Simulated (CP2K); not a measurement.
**B3LYP/6-31G(d) (spherical functions) run of H2S2 (SMILES SS)**

Aim: the vertical ionisation energy of H2S2 at B3LYP/6-31G* (spherical functions), from 2 runs. 

The calculation is run with CP2K 2026.2.

3 further runs of the same task are left out: 1 that didn't finish, 2 set aside as unsound or not needed.

### Step 1. The molecule

H2S2: 4 atoms, total charge 0, spin state singlet. As SMILES, `SS`. The shape is that of a PBE0-D4/def2-TZVP optimisation.

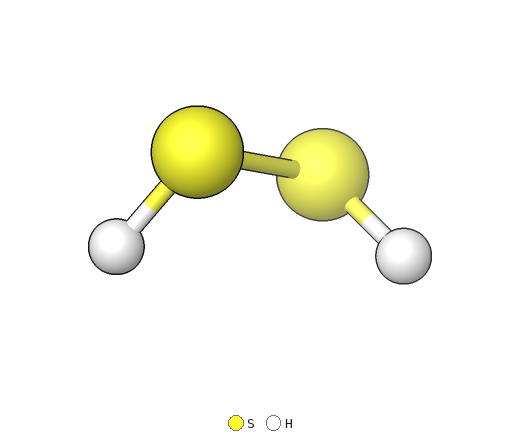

Viewed from a chosen angle; sulfur yellow, hydrogen white.

### Step 2. The energy at B3LYP/6-31G(d) (spherical functions)

calc.inp

```
&GLOBAL
  PROJECT_NAME calc
  RUN_TYPE ENERGY
  PRINT_LEVEL MEDIUM
&END GLOBAL
&FORCE_EVAL
  METHOD QUICKSTEP
  &DFT
    BASIS_SET_FILE_NAME ./6_31gs.basis
    POTENTIAL_FILE_NAME POTENTIAL
    CHARGE 0
    MULTIPLICITY 1
    ! Quickstep
    &QS
      METHOD GAPW
      EPS_DEFAULT 1.0E-10
    &END QS
    &MGRID
      CUTOFF 280
      REL_CUTOFF 50
      NGRIDS 4
    &END MGRID
    ! no periodic images
    &POISSON
      PERIODIC NONE
      POISSON_SOLVER MULTIPOLE
    &END POISSON
    ! SCF settings
    &SCF
      SCF_GUESS ATOMIC
      EPS_SCF 1.0E-07
      MAX_SCF 150
      ADDED_MOS 5
      &DIAGONALIZATION
        ALGORITHM STANDARD
      &END DIAGONALIZATION
      &MIXING
        METHOD DIRECT_P_MIXING
        ALPHA 0.4
      &END MIXING
    &END SCF
    &XC
      &XC_FUNCTIONAL
        &HYB_GGA_XC_B3LYP
        &END HYB_GGA_XC_B3LYP
      &END XC_FUNCTIONAL
      &HF
        FRACTION 0.2
        &SCREENING
          EPS_SCHWARZ 1.0E-10
          SCREEN_ON_INITIAL_P F
        &END SCREENING
        &INTERACTION_POTENTIAL
          POTENTIAL_TYPE COULOMB
        &END INTERACTION_POTENTIAL
        &MEMORY
          MAX_MEMORY 1050
        &END MEMORY
      &END HF
    &END XC
    &PRINT
      &MOMENTS
        PERIODIC F
        REFERENCE COM
        MAX_MOMENT 1
      &END MOMENTS
      &MO ON
        ENERGIES T
        OCCUPATION_NUMBERS T
        NDIGITS 6
        &EACH
          QS_SCF 0
        &END EACH
        ADD_LAST NUMERIC
      &END MO
      &LOWDIN ON
      &END LOWDIN
      &HIRSHFELD OFF
      &END HIRSHFELD
    &END PRINT
  &END DFT
  &SUBSYS
    &CELL
      ABC [angstrom] 8.4 9.5 8.9
      PERIODIC NONE
    &END CELL
    &COORD
      UNIT bohr
      S      1.4824524    -1.4913908     0.3149984
      S      0.1137993     2.1194412     0.1272920
      H     -0.4259821    -2.5560247     1.6192685
      H     -1.1702885     1.9279931    -2.0615967
    &END COORD
    &TOPOLOGY
      &CENTER_COORDINATES
      &END CENTER_COORDINATES
    &END TOPOLOGY
    &KIND S
      BASIS_SET 6-31Gs
      POTENTIAL ALL
      LEBEDEV_GRID 194
      RADIAL_GRID 100
    &END KIND
    &KIND H
      BASIS_SET 6-31Gs
      POTENTIAL ALL
      LEBEDEV_GRID 194
      RADIAL_GRID 100
    &END KIND
  &END SUBSYS
&END FORCE_EVAL
```

The run is started by

```
$ OMP_NUM_THREADS=1 cp2k.psmp -i calc.inp > calc.out 2>&1
```

The program printed:

```text
CP2K| version string:                                       CP2K version 2026.2
[...]
 GLOBAL| Method name                                                        CP2K
[...]
 GLOBAL| Run type                                                         ENERGY
[...]
 DFT| Spin restricted Kohn-Sham (RKS) calculation                            RKS
 DFT| Multiplicity                                                             1
[...]
 DFT| Charge                                                                   0
[...]
 FUNCTIONAL| HYB_GGA_XC_B3LYP:
[...]
 QS| Method:                                                                GAPW
[...]
 QS| Density cutoff [a.u.]:                                                140.0
[...]
 QS| Relative density cutoff [a.u.]:                                        25.0
[...]
                             - Atoms:                                          4
[...]
                             - Spherical basis functions:                     40
[...]
 Number of electrons:                                                         34
[...]
     1 P_Mix/Diag. 0.40E+00    1.6     0.46347055      -797.8000221160 -7.98E+02
[...]
    13 DIIS/Diag.  0.13E-06    0.8     0.00000010      -797.5652435189  1.14E-13
  *** SCF run converged in    13 steps ***
[...]
  Overlap energy of the core charge distribution:               0.00000056840369
  Self energy of the core charge distribution:               -346.70793217541888
  Core Hamiltonian energy:                                   -455.57815493841446
  Hartree energy:                                              73.95008010296510
  Exchange-correlation energy:                                 -5.12794508894123
  Hartree-Fock Exchange energy:                               -10.15363174118933
[...]
                     Mulliken Population Analysis
 #  Atom  Element  Kind  Atomic population                           Net charge
       1     S        1         16.120564                             -0.120564
       2     S        1         16.120690                             -0.120690
       3     H        2          0.879361                              0.120639
       4     H        2          0.879385                              0.120615
 # Total charge                             34.000000                  0.000000
[...]
  Dipole moment [Debye]
    X= -0.1395727E+01 Y= -0.5519388E+00 Z= -0.3855153E+00  Total=      1.5496171
 ENERGY| Total FORCE_EVAL ( QS ) energy [hartree]           -797.565243518947682
[...]
```

It took 12 s on 1 thread of Arm Neoverse V2, shared host; peak memory 0.44 GiB.

### Step 3. The doublet cation, same level

mol.inp

```
&FORCE_EVAL
    METHOD Quickstep
    &DFT
        BASIS_SET_FILE_NAME ./6_31gs.basis
        POTENTIAL_FILE_NAME POTENTIAL
        CHARGE 1
        MULTIPLICITY 2
        UNRESTRICTED_KOHN_SHAM T
        &QS
            METHOD GAPW
            EPS_DEFAULT 1.0E-10
        &END QS
        &MGRID
            CUTOFF 280
            REL_CUTOFF 50
            NGRIDS 4
        &END MGRID
        &POISSON
            PERIODIC NONE
            POISSON_SOLVER MULTIPOLE
        &END POISSON
        &SCF
            SCF_GUESS ATOMIC
            EPS_SCF 1.0E-07
            MAX_SCF 80
            ADDED_MOS 3
            &DIAGONALIZATION
                ALGORITHM STANDARD
            &END DIAGONALIZATION
            &MIXING
                METHOD DIRECT_P_MIXING
                ALPHA 0.4
            &END MIXING
        &END SCF
        &XC
            &XC_FUNCTIONAL
                &HYB_GGA_XC_B3LYP
                &END HYB_GGA_XC_B3LYP
            &END XC_FUNCTIONAL
            &HF
                FRACTION 0.2
                &SCREENING
                    EPS_SCHWARZ 1.0E-10
                    SCREEN_ON_INITIAL_P F
                &END SCREENING
                &INTERACTION_POTENTIAL
                    POTENTIAL_TYPE COULOMB
                &END INTERACTION_POTENTIAL
                &MEMORY
                    MAX_MEMORY 1050
                &END MEMORY
            &END HF
        &END XC
        &PRINT
            &MOMENTS
                PERIODIC F
                REFERENCE COM
                MAX_MOMENT 1
            &END MOMENTS
            &MO ON
                ENERGIES T
                OCCUPATION_NUMBERS T
                NDIGITS 6
                &EACH
                    QS_SCF 0
                &END EACH
                ADD_LAST NUMERIC
            &END MO
            &LOWDIN ON
            &END LOWDIN
            &HIRSHFELD OFF
            &END HIRSHFELD
            &MO_MOLDEN ON
                NDIGITS 8
            &END MO_MOLDEN
        &END PRINT
    &END DFT
    &SUBSYS
        &CELL
            ABC [angstrom] 8.4 9.5 8.9
            PERIODIC NONE
        &END CELL
        &COORD
            UNIT bohr
            S      1.4824524    -1.4913908     0.3149984
            S      0.1137993     2.1194412     0.1272920
            H     -0.4259821    -2.5560247     1.6192685
            H     -1.1702885     1.9279931    -2.0615967
        &END COORD
        &TOPOLOGY
            &CENTER_COORDINATES
            &END CENTER_COORDINATES
        &END TOPOLOGY
        &KIND S
            BASIS_SET 6-31Gs
            POTENTIAL ALL
            LEBEDEV_GRID 194
            RADIAL_GRID 100
        &END KIND
        &KIND H
            BASIS_SET 6-31Gs
            POTENTIAL ALL
            LEBEDEV_GRID 194
            RADIAL_GRID 100
        &END KIND
    &END SUBSYS
&END FORCE_EVAL

&GLOBAL
    PROJECT_NAME mol
    RUN_TYPE ENERGY
    PRINT_LEVEL MEDIUM
&END GLOBAL
```

The run is started by

```
$ OMP_NUM_THREADS=1 cp2k.psmp -i mol.inp > mol.out 2>&1
```

The program printed:

```text
CP2K| version string:                                       CP2K version 2026.2
[...]
 GLOBAL| Method name                                                        CP2K
[...]
 GLOBAL| Run type                                                         ENERGY
[...]
 DFT| Spin unrestricted (spin-polarized) Kohn-Sham calculation               UKS
 DFT| Multiplicity                                                             2
[...]
 DFT| Charge                                                                   1
[...]
 FUNCTIONAL| HYB_GGA_XC_B3LYP:
[...]
 QS| Method:                                                                GAPW
[...]
 QS| Density cutoff [a.u.]:                                                140.0
[...]
 QS| Relative density cutoff [a.u.]:                                        25.0
[...]
                             - Atoms:                                          4
[...]
                             - Spherical basis functions:                     40
[...]
 Number of electrons:                                                         17
[...]
     1 P_Mix/Diag. 0.40E+00    2.2     0.35678569      -783.7209767641 -7.84E+02
[...]
    26 DIIS/Diag.  0.27E-06    1.4     0.00000004      -797.1995816126  0.00E+00
  *** SCF run converged in    26 steps ***
[...]
  Overlap energy of the core charge distribution:               0.00000056840369
  Self energy of the core charge distribution:               -346.70793217541888
  Core Hamiltonian energy:                                   -455.85596338755101
  Hartree energy:                                              74.26807146783499
  Exchange-correlation energy:                                 -4.86605393844103
  Hartree-Fock Exchange energy:                               -10.08980123270469
[...]
  Ideal and single determinant S**2 :                    0.750000       0.754100
[...]
                     Mulliken Population Analysis
 #  Atom  Element  Kind  Atomic population (alpha,beta) Net charge  Spin moment
       1     S        1         8.105149     7.621915     0.272935     0.483234
       2     S        1         8.104541     7.623852     0.271608     0.480689
       3     H        2         0.395063     0.377172     0.227765     0.017890
       4     H        2         0.395247     0.377061     0.227692     0.018187
 # Total charge and spin       17.000000    16.000000     1.000000     1.000000
[...]
  Dipole moment [Debye]
    X= -0.2048184E+01 Y= -0.8157865E+00 Z= -0.5686159E+00  Total=      2.2768157
 ENERGY| Total FORCE_EVAL ( QS ) energy [hartree]           -797.199581612562270
[...]
```

Run time: 38 s. Hardware: 1 thread of Arm Neoverse V2, shared host; peak memory 0.53 GiB.

### Step 4. Outcome

Level: B3LYP/6-31G* (spherical functions).

| quantity | value |
| --- | --- |
| singlet H2S2: total energy | -797.56524 Eh |
| singlet H2S2: dipole moment | 1.55 D |
| singlet H2S2: HOMO energy | -7.23 eV |
| singlet H2S2: LUMO energy | -1.06 eV |
| singlet H2S2: HOMO–LUMO gap | 6.16 eV |
| doublet cation: total energy | -797.19958 Eh |
| doublet cation: HOMO energy (highest over α and β) | -14.12 eV |
| doublet cation: LUMO energy (lowest over α and β) | -12.68 eV |
| doublet cation: ⟨S²⟩ | 0.754 |
| vertical ionisation energy (to the doublet cation) | 9.950 eV |

What this shows: Removing an electron at fixed nuclei costs 9.95 eV (960 kJ/mol). −ε(HOMO) before ionisation, 7.23 eV, is 2.72 eV below this ionisation energy.
